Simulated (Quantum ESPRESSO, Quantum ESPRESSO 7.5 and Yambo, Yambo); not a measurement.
**Converging GW for SnS2 (1T monolayer) in Yambo**

Wanted: a converged G0W0 gap of SnS2 (1T monolayer), or an estimate of the limit.

Program: Quantum ESPRESSO 7.5 and Yambo 5.3.0. Level of theory: PBE and many-body steps on it, plane waves. Results are calculated unless marked as measured.

## 1. Starting point

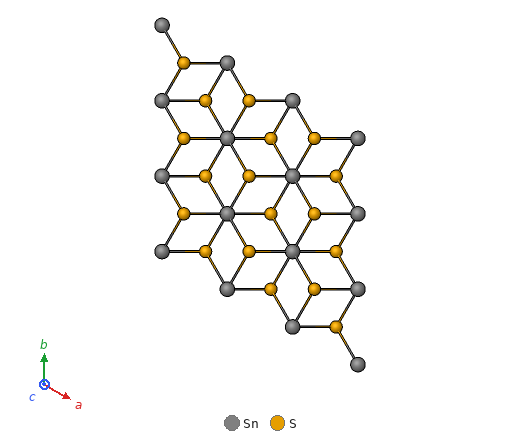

The starting structure, seen from above (tin grey, sulfur orange). 3×3×1 cells are drawn. Some periodic images of atoms are drawn too.

The cell holds 3 atoms: 1 Sn and 2 S. Its edges and angles: a = 3.705 Å, b = 3.705 Å, c = 15.000 Å, α = 90.0°, β = 90.0°, γ = 120.0°. Vacuum lies along c.

As a file:

```cif
data_structure
_symmetry_space_group_name_H-M 'P 1'
_symmetry_Int_Tables_number 1
_cell_length_a 3.7050
_cell_length_b 3.7050
_cell_length_c 15.0000
_cell_angle_alpha 90.000
_cell_angle_beta 90.000
_cell_angle_gamma 120.000
_cell_volume 178.32
loop_
_atom_site_label
_atom_site_type_symbol
_atom_site_fract_x
_atom_site_fract_y
_atom_site_fract_z
_atom_site_occupancy
Sn1 Sn 0.00000 0.00000 0.50000 1
S2 S 0.33333 0.66667 0.59868 1
S3 S 0.66667 0.33333 0.40132 1
```

The structure was relaxed with PBE. The runs that relaxed it are not among those shown.

## 2. Empty states on the mesh, 6×6×1 mesh, 250 bands

This step: Quantum ESPRESSO 7.5; DFT, PBE, plane waves, norm-conserving pseudopotentials.

The sums over transitions need many empty states on a uniform mesh; this step solves for them.

pw.in

```
&control
  calculation = 'nscf'
  prefix = 'x'
  outdir = 'o'
  pseudo_dir = 'pseudo'
/
&system
  ibrav = 0
  nat = 3
  ntyp = 2
  ecutwfc = 64.0
  nbnd = 250
  force_symmorphic = .true.
/
&electrons
  conv_thr = 1e-9
  electron_maxstep = 80
  diago_full_acc = .true.
  diago_thr_init = 5e-6
/
ATOMIC_SPECIES
  Sn 118.71 Sn.upf
  S 32.06 S.upf
CELL_PARAMETERS angstrom
  3.7050159767 -0.0000000002 0.0000000000
  -1.8525079882 3.2086379573 0.0000000000
  0.0000000000 0.0000000000 15.0000000000
ATOMIC_POSITIONS crystal
  Sn 0.0000000000 0.0000000000 0.5000000000
  S 0.3333333333 0.6666666667 0.5986845022
  S 0.6666666667 0.3333333333 0.4013154978
K_POINTS automatic
  6 6 1 0 0 0
```

Launch:

```sh
$ OMP_NUM_THREADS=1 mpirun -n 4 pw.x -nk 4 -in pw.in > pw.out
```

What it wrote:

```text
Program PWSCF v.7.5 starts

     This program is part of the open-source Quantum ESPRESSO suite
     for quantum simulation of materials; please cite
         "P. Giannozzi et al., J. Phys.:Condens. Matter 21 395502 (2009);
         "P. Giannozzi et al., J. Phys.:Condens. Matter 29 465901 (2017);
         "P. Giannozzi et al., J. Chem. Phys. 152 154105 (2020);
     in publications or presentations arising from this work. More details at

     Atomic positions and unit cell read from directory:
     o/x.save/

     Message from routine setup:
[...]
k = 0.0000 0.3849 0.0000 ( 10378 PWs)   bands (ev):

[...]
27.5460  27.9629  28.1590  28.3579  28.3653  28.7769  29.3657  29.4484
     [... 20 further rows ...]
    66.5125  66.6839  67.0002  67.1719  67.4088  67.5232  67.5942  68.0625
    68.1358  68.1504

          k =-0.0000-0.5774 0.0000 ( 10420 PWs)   bands (ev):

     [... further k-points ...]

     highest occupied, lowest unoccupied level (ev):    -1.7653   -0.2100

     XML data file, pseudopotentials, collected wavefunctions

=------------------------------------------------------------------------------=
   JOB DONE.
=------------------------------------------------------------------------------=
```

Run time: 69 s. Hardware: 4 MPI ranks of Arm Neoverse V1, shared host; peak memory 1.1 GiB.

This step gave:

| Property | Result |
| --- | --- |
| gap | 1.555 eV |
| k of the valence top | 0, 0.1667, 0 |
| k of the conduction bottom | 0, -0.5, 0 |
| least direct gap | 1.792 eV |
| k points computed | 7 |
| lowest point of the top converged band, above the valence top | 68.2740 eV |

On this mesh the gap is 1.555 eV.

The density comes from a self-consistent run that is not shown.

## 3. Conversion and set-up

This step: Yambo 5.3.0; conversion and set-up on PBE, plane waves, norm-conserving pseudopotentials.

The states are converted to the many-body program's format and the q mesh is built.

Launch:

```sh
$ (cd o/x.save; p2y > p2y.log; mv SAVE ../..); yambo > setup.log
```

What it wrote:

```text
 Yambo, version 5.3.0

 [02] CORE Variables Setup
 =========================

  [02.01] Unit cells
  ==================

  Cell kind             :  HCP
  Atoms in the cell     :  Sn  S
  number of Sn atoms    :  1
  number of S  atoms    :  2

  List of atomic masses
  Mass of Sn    :  118.7100
  Mass of S     :  32.06000

  List of atomic coordinates    : [cc]
  Sn1       :   0.00000   0.00000  14.17295  order 1
  S1       : -0.16110E-09   4.0423       16.970      order 2
  S2       :   3.50073   2.02115  11.37565  order 3

[...]
BZ  Q-points                                      :   36

 K/Q-points units:
 rlu = crystal or reduced units; cc = cartesian coordinates; iku = interal k-units

 Q [1]          [rlu]:  0.000000  0.000000  0.000000
 Q [2]          [rlu]: -0.21031E-16  0.16667       0.0000
 Q [3]          [rlu]: -0.42063E-16  0.33333       0.0000
 Q [4]          [rlu]:  0.63094E-16 -0.50000       0.0000
 Q [5]          [rlu]:  0.166667  0.166667  0.000000
 Q [6]          [rlu]:  0.166667  0.333333  0.000000
 Q [7]          [rlu]:  0.333333  0.333333  0.000000

  [03.01] X indexes
  =================

   [03.01.01] Sigma indexes
   ========================

 [06] Game Over & Game summary
```

## 4. 62 bands, 95.2 eV

G0W0 replaces the xc potential by the self-energy, built once from these orbitals. Only a window of levels is corrected, while the sums run over the empty bands that the input names.

This step: G0W0 on PBE, plane waves, norm-conserving pseudopotentials.

gw1.in

```
HF_and_locXC
gw0
dyson
ppa
em1d
rim_cut
rim_w
RandQpts= 3000000
RandGvec= 100 RL
CUTGeo= "slab z"
RandGvecW= 9 RL
EXXRLvcs= 64 Ry
VXCRLvcs= 256 Ry
Chimod= "HARTREE"
% BndsRnXp
 1 | 62 |
%
NGsBlkXp= 7 Ry
% LongDrXp
 1 | 1 | 0 |
%
% GbndRnge
 1 | 62 |
%
DysSolver= "n"
ExtendOut
PPAPntXp= 27.21138 eV
% QPkrange
 2 | 2 | 12 | 15 |
 4 | 4 | 12 | 15 |
 1 | 1 | 12 | 15 |
%
```

Launch:

```sh
$ OMP_NUM_THREADS=1 mpirun -n 4 yambo -F gw1.in -J gw1 -C gw1 > gw1.log
```

What it wrote:

```text
 Yambo, version 5.3.0

 [02] CORE Variables Setup
 =========================

  [... cell, symmetries and grids as in the set-up ...]

  [02.05] Energies & Occupations
  ==============================

  [X] === General ===
  [X] Electronic Temperature                        :  0.000000  0.000000 [eV K]
  [X] Bosonic    Temperature                        :  0.000000  0.000000 [eV K]
  [X] Finite Temperature mode                       : no
  [X] El. density                                   :  0.14580E+24 [cm-3]
  [X] Fermi Level                                   : -1.765328 [eV]

  [X] === Gaps and Widths ===
  [X] Conduction Band Min                           :  1.555296 [eV]
  [X] Valence Band Max                              :  0.000000 [eV]
  [X] Filled Bands                                  :  13
  [X] Empty Bands                                   :   14  250
  [X] Direct Gap                                    :  1.791881 [eV]
  [X] Direct Gap localized at k                     :   4
  [X] Indirect Gap                                  :  1.555296 [eV]
  [X] Indirect Gap between kpts                     :   2   4
  [X] Last valence band width                       :  0.561654 [eV]
  [X] 1st conduction band width                     :  1.274580 [eV]

 [03] Transferred momenta grid and indexing
 ==========================================

 IBZ Q-points                                      :   7
 BZ  Q-points                                      :   36

 K/Q-points units:
 rlu = crystal or reduced units; cc = cartesian coordinates; iku = interal k-units

 Q [1]          [rlu]:  0.000000  0.000000  0.000000
 Q [2]          [rlu]: -0.21031E-16  0.16667       0.0000
 Q [3]          [rlu]: -0.42063E-16  0.33333       0.0000
 Q [4]          [rlu]:  0.63094E-16 -0.50000       0.0000
 Q [5]          [rlu]:  0.166667  0.166667  0.000000
 Q [6]          [rlu]:  0.166667  0.333333  0.000000
 Q [7]          [rlu]:  0.333333  0.333333  0.000000

 [04] Coloumb potential Random Integration (RIM)
 ===============================================

 Performing RIM of v_slab

  [04.01] RIM initialization
  ==========================

  * Diagonal components only detected *

  8 x (sBL volume)        :  0.045807 [a.u.]
  sBZ random points       :  3000000
  Points outside the sBZ  :  24000829
  RL volume               :  0.206130 [a.u.]
  Integrated volume       :  0.206123 [a.u.]

  [04.02] RIM integrals
  =====================

  Gamma point sphere radius             :  0.040552 [a.u.]
  Points outside the sphere             :  2398884
  [Int_sBZ(q=0) 1/q^2]*(Vol_sBZ)^(-1/3) =:  7.515208
                                 should be <:  7.795600

  Summary of Coulomb integrals for non-metallic bands |Q|[au] RIM/Bare

  Q [1] 0.100000E-4 0.964032 * Q [2] 0.172707 1.010411
  Q [5] 0.299137 1.028083 * Q [3] 0.345413 1.025717
  Q [6] 0.456939 1.018228 * Q [4] 0.518120 1.014889
  Q [7] 0.598273 1.011400
  Non-periodic chartesian directions : none
  Optical renormalization            :  28.34589 [au]
  Polarizability dimension           : length

 [05] Coloumb potential CutOffslab
 =================================

 Cut directionsZ
 Slab Cutoff:Z
 Symmetry test passed : yes

 [06] Dipoles
 ============

  [06.01] Setup: observables and procedures
  =========================================

  [WARNING] [x,Vnl] slows the Dipoles computation. To neglect it rename the ns.kb_pp file

 [07] Dynamic Dielectric Matrix (PPA)
 ====================================

 [WR./gw1//ndb.pp]---------------------------------------------------------------
  Brillouin Zone Q/K grids (IBZ/BZ)                :    7   36    7   36
  RL vectors                                       :  12797 [WF]
  Coulomb cutoff potential                         : slab z
  Electronic Temperature                           :  0.000000 [K]
  Bosonic    Temperature                           :  0.000000 [K]
  PPA    diel. fun.  energies                      : Perdew, Burke & Ernzerhof(X)+Perdew, Burke & Ernzerhof(C)
[...]
Field direction                                  :  0.707107E-5  0.707107E-5   0.00000
  BZ energy Double Grid                            : no
  BZ energy DbGd points                            : 0
  BZ Q point size factor                           : -1.000000
  X Optical Averaged directions                    : none

 [08] Local Exchange-Correlation + Non-Local Fock
 ================================================

 [VXC] Plane waves :   83179
 [EXS] Plane waves :  10399

 QP @ state[ 1 ] K range:  1  2
 QP @ state[ 1 ] b range:  12  15
 QP @ state[ 2 ] K range:   4   4
 QP @ state[ 2 ] b range:  12  15

 [xc] Functional : Perdew, Burke & Ernzerhof(X)+Perdew, Burke & Ernzerhof(C)
 [xc] LIBXC used to calculate xc functional
  PP Number of Atomic Species                      :  2
  NLCC RL compoments                               :   83179
  PP Number of Atomic Species                      :  2
  NLCC RL compoments                               :   83179

 [xc] E_xc :  -12.74476 [Ha]
      E_xc :  -25.48952 [Ry]

  Local XC kind (lXC) : Perdew, Burke & Ernzerhof(X)+Perdew, Burke & Ernzerhof(C)
  Non-Local XC kind (nlXC) : Hartree-Fock

  Corrections @ K [1] :  [eV]
 <12|nlXC|12> = -15.72379 -0.41180E-17 <12|lXC|12> = -13.41674  0.80850E-31
 <13|nlXC|13> = -15.72379 -0.91552E-17 <13|lXC|13> = -13.41674  0.23602E-16
 <14|nlXC|14> = -9.005565 -0.98100E-18 <14|lXC|14> = -12.30817 -0.37763E-15
 <15|nlXC|15> = -6.773492  0.60667E-19 <15|lXC|15> = -10.52248 -0.63376E-29

  Corrections @ K [2] :  [eV]
 <12|nlXC|12> = -15.62689 -0.94218E-17 <12|lXC|12> = -12.33538  0.18882E-15
 <13|nlXC|13> = -15.77385  0.36921E-17 <13|lXC|13> = -13.39550  0.70806E-16
[...]
Corrections @ K [4] :  [eV]
[...]
<13|nlXC|13> = -15.71428  0.63324E-17 <13|lXC|13> = -13.21024 -0.95146E-16
 <14|nlXC|14> = -8.752730 -0.24070E-17 <14|lXC|14> = -11.98997  0.11801E-16
 <15|nlXC|15> = -6.437170 -0.88952E-18 <15|lXC|15> = -10.43920 -0.23012E-15

 [09] Dyson equation: Newton solver
 ==================================

  [09.01] RIM-W interpolation
  ===========================

  [WARNING] RIM-W works only for 2D semiconductors with slab cutoff
  Found compatible q grid: 2D
  q_min[ 1 ]:  0.16667      0.18708E-11   0.0000     [rlu]
   0.166667  0.083333  0.000000 [iku]
  q_min[ 2 ]:  0.21031E-16  0.16667       0.0000     [rlu]
   0.10389E-10  0.16667       0.0000     [iku]
  G-vectors :   9
  G-vectors loaded:   63
  Number of interpolated frequencies:  2

  Evaluating coefficients q = 0
  Evaluating coefficients q = 0

  [09.02] RIM-W integrals
  =======================

  8 x (sBL volume)        :  0.045807 [a.u.]
  sBZ random points       :  3000000
  Points outside the sBZ  :  24000829
  RL volume               :  0.206130 [a.u.]
  Integrated volume       :  0.206123 [a.u.]

  [09.03] RIM integrals
  =====================

  Comparison between head Wc = W - v averages: < Wc > [au] RIM-W/RIM

   < -Wc [Q = 1] > 0.287309E-1 0.270290E-4 * < -Wc [Q = 2] > 0.005039 0.004861
   < -Wc [Q = 3] > 0.955962E-3 0.938200E-3 * < -Wc [Q = 4] > 0.329365E-3 0.325732E-3
   < -Wc [Q = 5] > 0.001384 0.001355 * < -Wc [Q = 6] > 0.467939E-3 0.463206E-3
   < -Wc [Q = 7] > 0.227283E-3 0.226166E-3

  Comparison between head Wc = W - v averages: < Wc > [au] RIM-W/RIM

   < -Wc [G = 1,G`=0] > 0.287309E-1 0.270290E-4 * < -Wc [G = 2,G`=0] >-0.001884 0.000000
   < -Wc [G = 3,G`=0] >-0.001884 0.000000 * < -Wc [G = 4,G`=0] > 0.818233E-5  0.00000
   < -Wc [G = 5,G`=0] > 0.816471E-5  0.00000 * < -Wc [G = 6,G`=0] > 0.135849E-3  0.00000
   < -Wc [G = 7,G`=0] > 0.135869E-3  0.00000 * < -Wc [G = 8,G`=0] >-0.298471E-4  0.00000
   < -Wc [G = 9,G`=0] >-0.298486E-4  0.00000

 [10] G0W0 (W PPA)
 =================

 [  GW  ] Bands range     :    1   62
 [GW/PPA] G damping       :  0.100000 [eV]

 QP @ state[ 1 ] K range:  1  2
 QP @ state[ 1 ] b range:  12  15
 QP @ state[ 2 ] K range:   4   4
 QP @ state[ 2 ] b range:  12  15

  Sc/G bands                                       :    1   62
  Sc/G damping                                     :  0.100000 ev
  Sc bands terminator                              : no
  Sx RL components                                 :  10399

  QP @ state[ 1 ] K range                          :  1  2
  QP @ state[ 1 ] b range                          :  12  15
  QP @ state[ 2 ] K range                          :   4   4
  QP @ state[ 2 ] b range                          :  12  15
  GF energies kind                                 : Perdew, Burke & Ernzerhof(X)+Perdew, Burke & Ernzerhof(C)
  GF WF`s kind                                     : Perdew, Burke & Ernzerhof(X)+Perdew, Burke & Ernzerhof(C)
  Xs energies kind                                 : Perdew, Burke & Ernzerhof(X)+Perdew, Burke & Ernzerhof(C)
  Xs WF`s kind                                     : Perdew, Burke & Ernzerhof(X)+Perdew, Burke & Ernzerhof(C)

 [14] Game Over & Game summary
```

Numbers from this step:

```yaml
g0w0_gap_on_the_points_computed: 2.893 eV
starting_gap_on_the_mesh: 1.555 eV
k_of_the_valence_top: 0, 0.1667, 0
k_of_the_conduction_bottom: 0, -0.5, 0
least_direct_g0w0_gap_on_the_computed_points: 3.164 eV
z_at_the_valence_top: 0.7573
z_at_the_conduction_bottom: 0.7836
```

The gap on the mesh goes from 1.56 eV to 2.89 eV, a correction of +1.34 eV.

(Part 1 of 2 ends here.)

[Paths, hosts, dates, memory and timing lines, banners, echoed tables and standing remarks are left out of the program output.]

[Logs are printed without paths, hosts, clocks, repeated set-up lines and the standing remarks that a program may print on its own settings, such as how far it seeks lower states.]

[Runs of the session that timed out or met a known fault of the program may be left out.]

[Hosts, paths, dates, database ids (printed as entryN), source tags and the programs' standing remarks are cut or masked in the printed files.]
